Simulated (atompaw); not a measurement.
Run report: Tl, pseudopotential generation

Thallium (Tl, Z = 81), core [Xe] 4f14 5d10, reference valence 6s2 6p1, valence charge 3. Computed at this level: PAW (atompaw) potential, PBE, non-relativistic, made with atompaw 4.2.0.5.

## Input
```
Tl 81
GGA-PBE loggrid 2001 logderivrange -3 5 201
6 6 5 4 0 0
6 1 1
0 0 0
c
c
c
c
c
v
c
c
c
c
v
c
c
c
c
2
3.00 2.45 2.00 2.80
y
0.65
n
y
0.8
n
y
1.43
n
custom rrkj gramschmidtortho besselshape
3 -0.5 vpsmatchnc
3.00
1.25
3.00
3.00
3.00
```

The lines that ask for output files, and the closing END, are left off the end of the input.

Run as:
```bash
atompaw < Tl.input > Tl.log
```

## The program's output
```
 Completed calculations for Tl (AE)

 Exchange-correlation type: GGA, Perdew-Burke-Ernzerhof

 Radial integration grid is logarithmic
 r0 =   8.4913029E-05 h =   6.8779554E-03   n =      2001 rmax =   8.0000000E+01

 Non-relativistic calculation

 AEatom converged in  41 iterations
   nz     =  81.00
   delta  =       2.558000929403E-17

 All Electron Orbital energies:
  n  l      occupancy      energy
  1  0      2.0000000E+00 -5.6590010E+03
  2  0      2.0000000E+00 -9.5040733E+02
  3  0      2.0000000E+00 -2.2515464E+02
  4  0      2.0000000E+00 -4.9029465E+01
  5  0      2.0000000E+00 -7.6172063E+00
  6  0      2.0000000E+00 -5.5059247E-01
  2  1      6.0000000E+00 -9.1472772E+02
  3  1      6.0000000E+00 -2.0823095E+02
  4  1      6.0000000E+00 -4.1642559E+01
  5  1      6.0000000E+00 -5.1903497E+00
  6  1      1.0000000E+00 -1.8959675E-01
  3  2      1.0000000E+01 -1.7665047E+02
  4  2      1.0000000E+01 -2.8024904E+01
  5  2      1.0000000E+01 -1.3406635E+00
  4  3      1.4000000E+01 -9.6432878E+00

 Total energy
   Total                    :   -37931.10910523473285

 ---
 Completed calculations for Tl (SC)

 Exchange-correlation type: GGA, Perdew-Burke-Ernzerhof

 Radial integration grid is logarithmic
 r0 =   8.4913029E-05 h =   6.8779554E-03   n =      2001 rmax =   8.0000000E+01

 Non-relativistic calculation

 SCatom converged in   1 iterations
   nz     =  81.00
   delta  =       2.934175894048E-19

 Valence Electron Orbital energies:
  n  l      occupancy      energy
   6  0      2.0000000E+00 -5.5059247E-01
   6  1      1.0000000E+00 -1.8959675E-01

 Total energy
   Total                    :   -37931.10910523419443
   Valence                  :     -713.39741280884732

 PAW parameters:
       lmax =            2
         rc =    3.0078175870715467
        irc =         1524
   rc_shape =    2.4639058250160519
    rc_vloc =    2.0045132557956769
    rc_core =    2.8078896812122274
   Vloc: VPS match (norm-conservation) with l= 3;e=  -5.0000E-01
   Projector type: RRKJ pseudization + Gram-Schmidt ortho.
   Bessel compensation charge shape zeroed at   2.4639E+00

 Number of basis functions     5
 No.   n  nodes  l      Energy         Cp coeff         Occ
  1    6    5    0   -0.5505925E+00  0.1000000E+01  0.2000000E+01
  2  999    6    0    0.6500000E+00  0.7165185E+00  0.0000000E+00
  3    6    4    1   -0.1895968E+00  0.1000000E+01  0.1000000E+01
  4  999    5    1    0.8000000E+00  0.1340636E-01  0.0000000E+00
  5  999    3    2    0.1430000E+01  0.1000000E+01  0.0000000E+00

 Eigenvalues of overlap operator (in the basis of projectors):
    1        8.90565631E-03
    2        1.61060444E-02
    3        5.95502969E-02
    4        3.10965062E+00
    5        3.27396418E+00

 Orbital leakage outside PAW augmentation regions
   orb  is_core?  %out_of_sphere
   1 0    T           0.00
   2 0    T          -0.00
   3 0    T           0.00
   4 0    T           0.00
   5 0    T           0.00
   6 0    F          37.37
   2 1    T           0.00
   3 1    T           0.00
   4 1    T           0.00
   5 1    T           0.02
   6 1    F          67.24
   3 2    T           0.00
   4 2    T           0.00
   5 2    T           1.23
   4 3    T           0.00

 Summary of PAW energies
   Total valence energy     :   -713.39742297003193
   Smooth energy            :      0.86581162276706
   One center               :   -714.26323459279899
   Smooth kinetic           :      1.31477137432254
   Vloc energy              :     -3.89900462152362
   Smooth exch-corr         :     -3.45389185068298
   One-center xc            :   -708.19392447926759
```

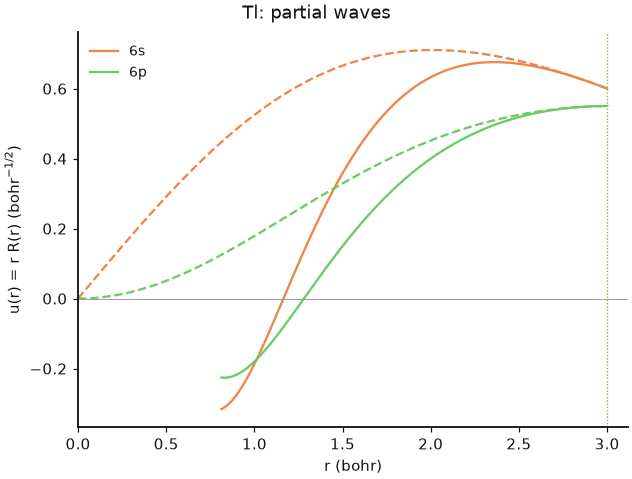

Fig. 1: All-electron valence functions (solid) with their pseudo partners (dashed). Dotted lines mark the matching radii. The innermost oscillations of some all-electron curves aren't drawn. Pseudo-waves: 6s has no node; 6p has no node.

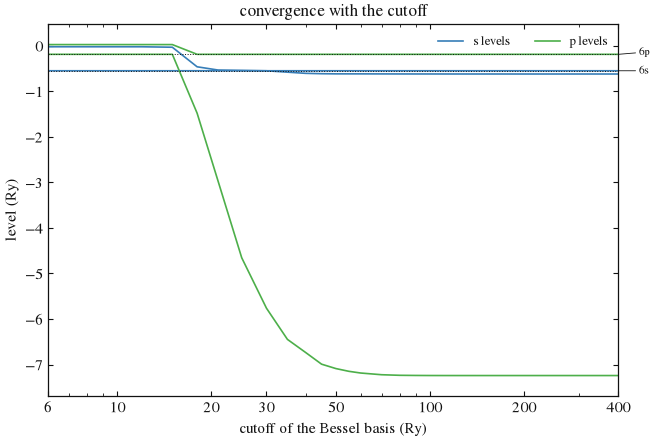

Fig. 2: The pseudo-atom Hamiltonian at the reference potential is diagonalised in spherical Bessel functions (20 bohr box) up to the cutoff. Curves: the lowest levels of each channel that holds a bound state. Dotted lines: the all-electron valence levels.

- Ghost states: below the valence levels: p at -98.5 eV, s at -8.5 eV. A ghost is a state of the pseudo-atom that lies below a valence level of its channel, or is bound in a channel without one, and matches no all-electron valence level; bound levels above the valence ones can be real empty states. In Ry: p -7.24, s -0.62.
- Onset of the ghost: the lowest p curve lies clearly below the lowest valence level of its channel from about 18 Ry on and ends at -7.24 Ry.
- All-electron valence levels: 6s: -0.55 Ry; 6p: -0.19 Ry.

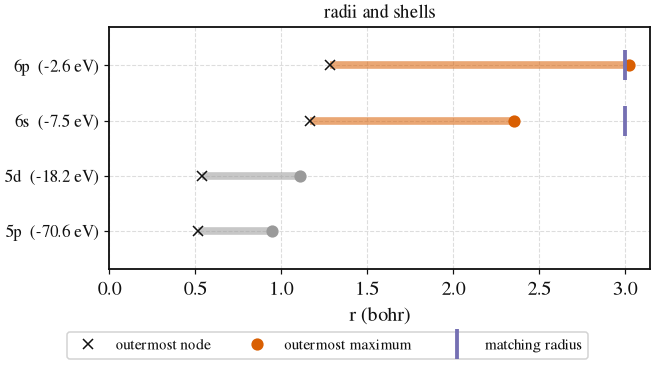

Fig. 3: Outer shells of the all-electron reference atom: each bar runs from the outermost node (or the nucleus) to the outermost maximum of u(r); the tick is the radius chosen for the pseudo-wave. Shells without a tick have no pseudo-wave of their own. Levels, nodes and maxima are from ld1.x, non-relativistic.

- Radii against the shells: 6s: 3.00 bohr, outside the maximum; 6p: 3.00 bohr, between node and maximum.

## Results in brief

- outcome: generated, with a ghost state
- cutoffs needed: 6 Ry or less and 6 Ry or less (the cutoffs, on a coarse ladder, from which the occupation-weighted sum of valence levels, in a spherical-Bessel basis at the reference potential, stays within 10 and 1 mRy of its value at 400 Ry); ghost states and empty shells don't enter this sum
- ghost test: ghost states below the valence levels: p at -98.5 eV, s at -8.5 eV (spherical-Bessel basis up to 400 Ry, 20 bohr box)
- lowest eigenvalue of the overlap operator S in a Bessel basis (separate test): 0.017 (s channel)
- overlap eigenvalues printed by atompaw (projector basis): 0.00891, 0.0161, 0.0596, 3.11, 3.27
- share of each valence orbital outside the PAW sphere: 6s 37 %, 6p 67 %
- range over which the phases arctan(r u′/u) at the test radius agree within 0.05 rad (a looser test near the poles than one of phase shifts): p: up to about 3.6 Ry; d: from about 1.2 Ry upwards; s: not judged, the stored energies step over a narrow level
- valence energy, all-electron and PAW: −713.3974 and −713.3974 Ry
- hardware: 1 CPU thread, shared host
- wall time: 0.9 s

## Notes

The potential has a bound ghost state, so it can't be used as it stands. The overlap operator is close to singular, which makes the set fragile in plane-wave runs.
